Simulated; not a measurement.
**Single-point calculation of Al2Ni**

System: Al2Ni (6 atoms in the cell).
Method: DFT, PBE, plane waves, norm-conserving potentials, spin-orbit coupling.

The structure was made by a generator, so it may or may not be a known phase.

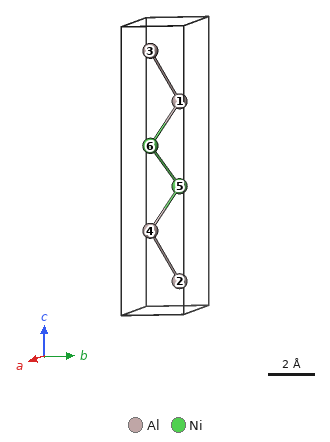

The structure as given in the input (ball-and-stick view of the cell of the calculation, seen slightly off an axis; atoms are numbered from 1 in the order of the input). Near neighbours in the crystal (not all of them lie inside the picture): Al has 9 Al at 2.77 to 2.89 Å and 3 Ni at 2.43 Å; Al has 12 Al at 2.77 to 2.92 Å; Ni has 3 Al at 2.43 Å and 9 Ni at 2.53 to 2.77 Å.

Input
```yaml
crystal:
  lattice:
    - [2.7683808916, 0.0, 0.0]
    - [-1.3841904458, 2.3974881794, 0.0]
    - [0.0, 0.0, 12.8715106933]
  atoms:
    - { symbol: Al, position: [0.3333333333, 0.6666666667, 0.7182046899] }
    - { symbol: Al, position: [0.3333333333, 0.6666666667, 0.0950956731] }
    - { symbol: Al, position: [0.6666666667, 0.3333333333, 0.9049043269] }
    - { symbol: Al, position: [0.6666666667, 0.3333333333, 0.2817953101] }
    - { symbol: Ni, position: [0.3333333333, 0.6666666667, 0.4239889279] }
    - { symbol: Ni, position: [0.6666666667, 0.3333333333, 0.5760110721] }
basis:
  ecutwfc: 420
kpoints:
  mp_grid: { grid: [18, 18, 4] }
hamiltonian:
  xc: pbe
  pseudopotentials: { kind: nc }
scf:
  occupations: { method: gaussian, width: 0.1 }
  max_iter: 50
output:
  forces: true
  eigenvalues: true
  stress: true
magnetization:
  spin_polarized: true
  spin_orbit: true
```

Run as:
```bash
dft run input.yaml --threads 1 --pin off --max-ram 2560MiB --backend cpu --events-out ev --progress --plain --runs-dir out
```

The program's output
```
Error: 2 input errors — fix all and re-run
  1. inconsistent input (magnetization.spin_orbit, magnetization.noncollinear): true requires noncollinear: true — spin–orbit coupling acts on 2-spinor wavefunctions; set both flags
  2. inconsistent input (magnetization.spin_orbit, hamiltonian.pseudopotentials.kind): true requires a fully-relativistic hamiltonian.pseudopotentials.kind (nc_fr or paw_fr), or kind: all_electron without datasets and paw, which then solves Dirac's equation on LAPW. paw_fr resolves this project's PAW files (source: dft) by j as it reads them
```

What the run reported

| quantity | value |
| --- | --- |
| outcome | refused by the program |
| space group (tolerance 0.01 Å) | P-3m1 (164) |
| hardware | 1 thread of Intel Xeon (Granite Rapids), 32 GiB of memory available, shared host |

The input was spoiled on purpose: spin-orbit coupling on scalar files (`magnetization` and `hamiltonian.pseudopotentials`). The program refused the input: “2 input errors — fix all and re-run 1. inconsistent input (magnetization.spin_orbit, magnetization.noncollinear): true requires noncollinear: true — spin–orbit coupling acts on 2-spinor wavefunctions; set both flags 2 …”

Timing: the run behind this (6 atoms in its input) lasted 0.03 s of wall time on one thread of Intel Xeon 6975P-C (Granite Rapids). The machine was shared with other jobs. The program was a development build.
